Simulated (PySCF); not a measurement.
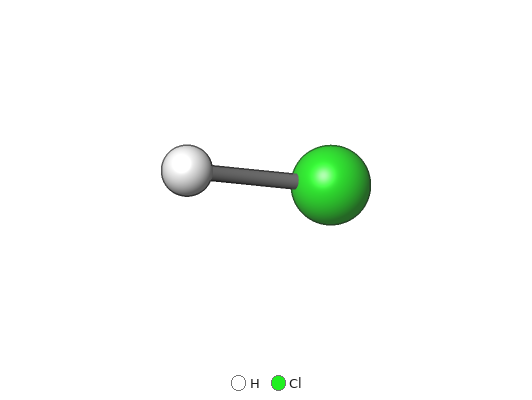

A ball-and-stick model of a molecule.

Computed geometry: PBE0-D4/def2-TZVP optimisation. No frequency run is at hand to confirm it as a minimum.

**Count the atoms of each element.**

HCl, 2 atoms: 1 hydrogen and 1 chlorine.

**What is the point group of this geometry?**

C∞v.

**How many bonds of each kind are drawn?**

1 Cl–H. Sticks follow a distance rule.

Timing: the PBE0-D4/def2-TZVP relaxation behind this (2 atoms in its input) took 4.8 s on 4 threads of AMD EPYC. The host was shared with other jobs, which can slow a run.
